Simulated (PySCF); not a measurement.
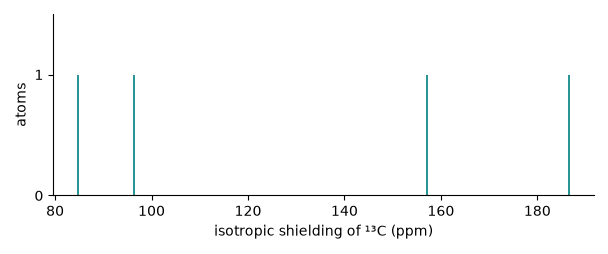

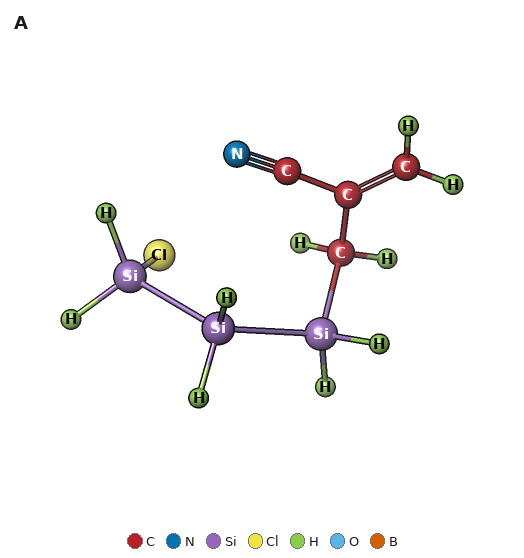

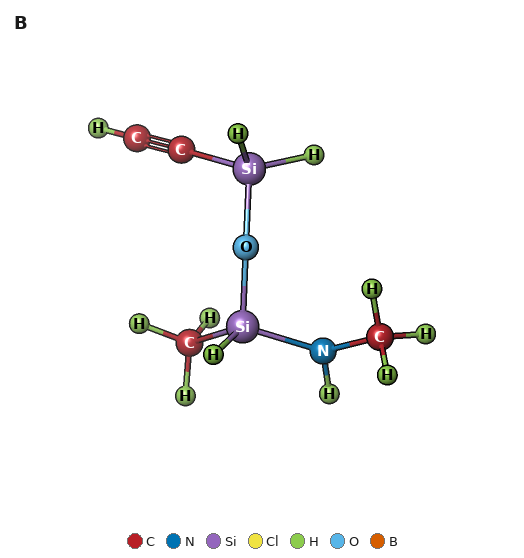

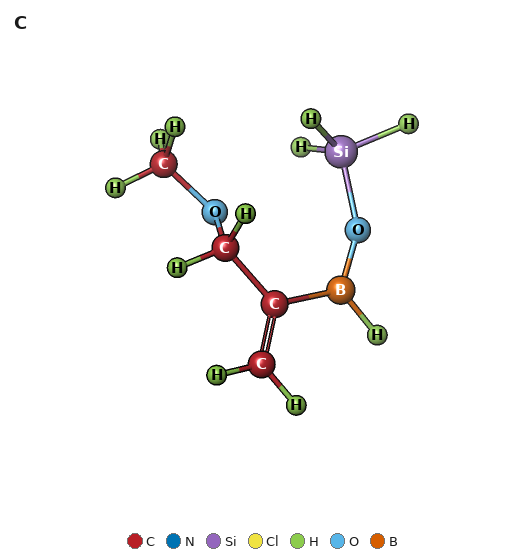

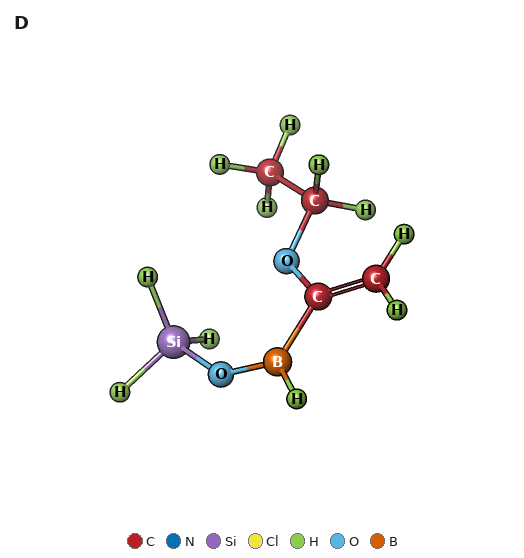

The sticks are computed shieldings of one of the molecules, for one fixed geometry (GFN2-xTB) with near-equal lines merged to their mean. Low shielding means a high chemical shift. Method: GIAO PBE0/pcSseg-1 NMR shielding, non-relativistic, gas phase (PySCF 2.14.0).

Question: Match the spectrum to a structure.

Answer: B, `C#C[SiH2]O[Si@@H](C)NC`. Its 4 C atoms give lines at 84.7, 96.4, 157.1, 186.6 ppm.

The geometry is semi-empirical. Around B, Si such bond lengths and angles can be off by a tenth of an ångström or more and by several degrees, and values that hang on the shape move with them.

Run times: 4 timed runs behind this (PBE0/pcSseg-1 NMR shielding; inputs of 19 atoms) took 62 s to 1.7 min of wall time each, on one thread of Arm Neoverse N1. The hosts were shared, so the times are rough.
